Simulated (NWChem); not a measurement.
# Run report: SiH3Cl, single-point calculation (part 1 of 2)

The run: single-point calculation of SiH3Cl. Method and program: SVWN5/def2-SVPD, RKS (NWChem 7.3.0).

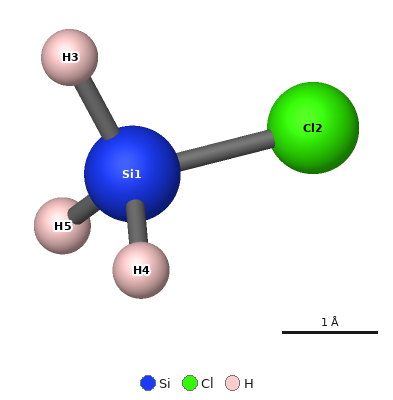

Figure 1. The structure as given in the input (ball-and-stick view, seen at a tilt; atoms are numbered from 1 in the order of the input).

**Input file**
```
start run
memory stack 880 mb heap 220 mb global 1100 mb

geometry noautosym nocenter noautoz
 Si    -3.325040    -3.431750     1.200900
 Cl    -4.737760    -4.532590     2.205560
 H     -3.068940    -2.187910     1.962530
 H     -3.848180    -3.113060    -0.147160
 H     -2.087120    -4.237570     1.097020
 bqC     -0.589460    -1.861710     0.178710
 bqC     -0.227260    -0.716810     0.068910
 bqSi     0.321040     1.013990    -0.097290
 bqH     -0.909760    -2.873810     0.275810
 bqH     -0.103260     1.537990    -1.418490
 bqH     -0.290460     1.827790     0.981410
 bqH      1.799140     1.072590     0.010910
end

basis spherical bse
 Si library def2-SVPD
 Cl library def2-SVPD
 H library def2-SVPD
 bqC library C def2-SVPD
 bqSi library Si def2-SVPD
 bqH library H def2-SVPD
end

dft
 xc slater vwn_5
 grid fine
 convergence energy 1e-08
 maxiter 100
 mulliken
 noprint "final vectors analysis"
end

task dft energy
```

Run on 1 thread of Intel Xeon (Sapphire Rapids), 16 GiB of memory available, shared host.

Launch command:
```bash
nwchem run.nw > run.out
```

**Output**
```
Northwest Computational Chemistry Package (NWChem) 7.3.0
             --------------------------------------------------------

           Job information
           ---------------

    nwchem branch   = 7.3.0
    use scalapack   = T
    input           = run.nw
    prefix          = run.
    data base       = ./run.db
    status          = startup
    nproc           =        1

           Memory information
           ------------------

    heap     =     28835840 doubles =      220.0 Mbytes
    stack    =    115343357 doubles =      880.0 Mbytes
    global   =    144179200 doubles =     1100.0 Mbytes (distinct from heap & stack)
    total    =    288358397 doubles =     2200.0 Mbytes
    verify   = yes
    hardfail = no

           Directory information
           ---------------------

  0 permanent = .
  0 scratch   = .

                                NWChem Input Module
                                -------------------

 Scaling coordinates for geometry "geometry" by  1.889725989
 (inverse scale =  0.529177249)

                             Geometry "geometry" -> ""
                             -------------------------

 Output coordinates in angstroms (scale by  1.889725989 to convert to a.u.)

  No.       Tag          Charge          X              Y              Z
 ---- ---------------- ---------- -------------- -------------- --------------
    1 Si                  14.0000    -3.32504000    -3.43175000     1.20090000
    2 Cl                  17.0000    -4.73776000    -4.53259000     2.20556000
    3 H                    1.0000    -3.06894000    -2.18791000     1.96253000
    4 H                    1.0000    -3.84818000    -3.11306000    -0.14716000
    5 H                    1.0000    -2.08712000    -4.23757000     1.09702000
    6 bqC                  0.0000    -0.58946000    -1.86171000     0.17871000
    7 bqC                  0.0000    -0.22726000    -0.71681000     0.06891000
    8 bqSi                 0.0000     0.32104000     1.01399000    -0.09729000
    9 bqH                  0.0000    -0.90976000    -2.87381000     0.27581000
   10 bqH                  0.0000    -0.10326000     1.53799000    -1.41849000
   11 bqH                  0.0000    -0.29046000     1.82779000     0.98141000
   12 bqH                  0.0000     1.79914000     1.07259000     0.01091000

      Atomic Mass
      -----------

      Si                27.976930
      Cl                34.968850
      H                  1.007825

 Effective nuclear repulsion energy (a.u.)      86.3373105576

            Nuclear Dipole moment (a.u.)
            ----------------------------
        X                 Y               Z
 ---------------- ---------------- ----------------
  -257.1855087445  -254.4271702053   108.1291951008

            XYZ format geometry
            -------------------
    12
 geometry
 Si                   -3.32504000    -3.43175000     1.20090000
 Cl                   -4.73776000    -4.53259000     2.20556000
 H                    -3.06894000    -2.18791000     1.96253000
 H                    -3.84818000    -3.11306000    -0.14716000
 H                    -2.08712000    -4.23757000     1.09702000
 bqC                  -0.58946000    -1.86171000     0.17871000
 bqC                  -0.22726000    -0.71681000     0.06891000
 bqSi                  0.32104000     1.01399000    -0.09729000
 bqH                  -0.90976000    -2.87381000     0.27581000
 bqH                  -0.10326000     1.53799000    -1.41849000
 bqH                  -0.29046000     1.82779000     0.98141000
 bqH                   1.79914000     1.07259000     0.01091000

 ==============================================================================
                                internuclear distances
 ------------------------------------------------------------------------------
       center one      |      center two      | atomic units |  angstroms
 ------------------------------------------------------------------------------
    2 Cl               |   1 Si               |     3.88060  |     2.05353
    3 H                |   1 Si               |     2.79833  |     1.48081
    4 H                |   1 Si               |     2.79814  |     1.48071
    5 H                |   1 Si               |     2.79819  |     1.48074
    6 bqC              |   1 Si               |     6.26560  |     3.31561
    7 bqC              |   6 bqC              |     2.27870  |     1.20584
    8 bqSi             |   6 bqC              |     5.72398  |     3.02900
    8 bqSi             |   7 bqC              |     3.44528  |     1.82316
    9 bqH              |   1 Si               |     4.99998  |     2.64588
    9 bqH              |   5 H                |     3.74166  |     1.98000
    9 bqH              |   6 bqC              |     2.01446  |     1.06601
    9 bqH              |   7 bqC              |     4.29316  |     2.27184
    9 bqH              |   8 bqSi             |     7.73844  |     4.09500
   10 bqH              |   6 bqC              |     7.15740  |     3.78753
   10 bqH              |   7 bqC              |     5.10990  |     2.70404
   10 bqH              |   8 bqSi             |     2.80303  |     1.48330
   11 bqH              |   6 bqC              |     7.15758  |     3.78763
   11 bqH              |   7 bqC              |     5.10983  |     2.70400
   11 bqH              |   8 bqSi             |     2.80279  |     1.48317
   11 bqH              |  10 bqH              |     4.58178  |     2.42457
   12 bqH              |   6 bqC              |     7.15697  |     3.78731
   12 bqH              |   7 bqC              |     5.10982  |     2.70400
   12 bqH              |   8 bqSi             |     2.80287  |     1.48321
   12 bqH              |  10 bqH              |     4.58192  |     2.42465
   12 bqH              |  11 bqH              |     4.58181  |     2.42459
 ------------------------------------------------------------------------------
                         number of included internuclear distances:         25
 ==============================================================================

 ==============================================================================
                                 internuclear angles
 ------------------------------------------------------------------------------
        center 1       |       center 2       |       center 3       |  degrees
 ------------------------------------------------------------------------------
    2 Cl               |   1 Si               |   3 H                |   108.52
    2 Cl               |   1 Si               |   4 H                |   108.53
    2 Cl               |   1 Si               |   5 H                |   108.53
    2 Cl               |   1 Si               |   6 bqC              |   166.48
    2 Cl               |   1 Si               |   9 bqH              |   155.80
    3 H                |   1 Si               |   4 H                |   110.40
    3 H                |   1 Si               |   5 H                |   110.40
    3 H                |   1 Si               |   6 bqC              |    67.55
    3 H                |   1 Si               |   9 bqH              |    81.07
    4 H                |   1 Si               |   5 H                |   110.40
    4 H                |   1 Si               |   6 bqC              |    84.77
    4 H                |   1 Si               |   9 bqH              |    87.64
    5 H                |   1 Si               |   6 bqC              |    63.02
    1 Si               |   5 H                |   9 bqH              |    98.71
    1 Si               |   9 bqH              |   6 bqC              |   120.42
    1 Si               |   5 H                |   9 bqH              |    98.71
    1 Si               |   6 bqC              |   7 bqC              |   136.51
    1 Si               |   6 bqC              |   8 bqSi             |   136.52
    6 bqC              |   9 bqH              |   1 Si               |   120.42
    1 Si               |   6 bqC              |  10 bqH              |   131.37
    1 Si               |   6 bqC              |  11 bqH              |   117.46
    1 Si               |   6 bqC              |  12 bqH              |   154.28
    6 bqC              |   7 bqC              |   8 bqSi             |   179.98
    7 bqC              |   6 bqC              |   9 bqH              |   179.99
    6 bqC              |   7 bqC              |  10 bqH              |   148.82
    6 bqC              |   7 bqC              |  11 bqH              |   148.84
    6 bqC              |   7 bqC              |  12 bqH              |   148.80
    8 bqSi             |   6 bqC              |   9 bqH              |   179.99
    6 bqC              |   8 bqSi             |  10 bqH              |   109.30
    6 bqC              |   8 bqSi             |  11 bqH              |   109.31
    6 bqC              |   8 bqSi             |  12 bqH              |   109.29
    9 bqH              |   6 bqC              |  10 bqH              |   158.31
    9 bqH              |   6 bqC              |  11 bqH              |   158.32
    9 bqH              |   6 bqC              |  12 bqH              |   158.30
    6 bqC              |  10 bqH              |  11 bqH              |    71.34
    6 bqC              |  12 bqH              |  10 bqH              |    71.34
    6 bqC              |  12 bqH              |  11 bqH              |    71.34
    6 bqC              |   7 bqC              |   8 bqSi             |   179.98
    7 bqC              |   6 bqC              |   9 bqH              |   179.99
    6 bqC              |   7 bqC              |  10 bqH              |   148.82
    6 bqC              |   7 bqC              |  11 bqH              |   148.84
    6 bqC              |   7 bqC              |  12 bqH              |   148.80
    8 bqSi             |   7 bqC              |   9 bqH              |   179.98
    7 bqC              |   8 bqSi             |  10 bqH              |   109.30
    7 bqC              |   8 bqSi             |  11 bqH              |   109.31
    7 bqC              |   8 bqSi             |  12 bqH              |   109.30
    9 bqH              |   7 bqC              |  10 bqH              |   148.82
    9 bqH              |   7 bqC              |  11 bqH              |   148.84
    9 bqH              |   7 bqC              |  12 bqH              |   148.80
    7 bqC              |  11 bqH              |  10 bqH              |    63.36
    7 bqC              |  12 bqH              |  10 bqH              |    63.36
    7 bqC              |  12 bqH              |  11 bqH              |    63.36
    8 bqSi             |   7 bqC              |   6 bqC              |   179.98
    8 bqSi             |   6 bqC              |   9 bqH              |   179.99
    6 bqC              |   8 bqSi             |  10 bqH              |   109.30
    6 bqC              |   8 bqSi             |  11 bqH              |   109.31
    6 bqC              |   8 bqSi             |  12 bqH              |   109.29
    8 bqSi             |   7 bqC              |   9 bqH              |   179.98
    7 bqC              |   8 bqSi             |  10 bqH              |   109.30
    7 bqC              |   8 bqSi             |  11 bqH              |   109.31
    7 bqC              |   8 bqSi             |  12 bqH              |   109.30
    9 bqH              |   8 bqSi             |  10 bqH              |   109.30
    9 bqH              |   8 bqSi             |  11 bqH              |   109.31
    9 bqH              |   8 bqSi             |  12 bqH              |   109.29
   10 bqH              |   8 bqSi             |  11 bqH              |   109.64
   10 bqH              |   8 bqSi             |  12 bqH              |   109.64
   11 bqH              |   8 bqSi             |  12 bqH              |   109.64
    9 bqH              |   5 H                |   1 Si               |    98.71
    1 Si               |   9 bqH              |   6 bqC              |   120.42
    1 Si               |   9 bqH              |   7 bqC              |   120.42
    1 Si               |   9 bqH              |   8 bqSi             |   120.43
    5 H                |   9 bqH              |   6 bqC              |   150.50
    5 H                |   9 bqH              |   7 bqC              |   150.50
    5 H                |   9 bqH              |   8 bqSi             |   150.51
    9 bqH              |   6 bqC              |   7 bqC              |   179.99
    9 bqH              |   6 bqC              |   8 bqSi             |   179.99
    9 bqH              |   7 bqC              |   8 bqSi             |   179.98
   10 bqH              |   7 bqC              |   6 bqC              |   148.82
   10 bqH              |   8 bqSi             |   6 bqC              |   109.30
    6 bqC              |  10 bqH              |  11 bqH              |    71.34
   10 bqH              |  12 bqH              |   6 bqC              |    71.34
```

Cost: the NWChem run behind this (5 atoms in its input) needed 38 s on one thread of Intel Xeon Platinum 8488C (Sapphire Rapids). The machine was shared with other jobs, which can slow a run.
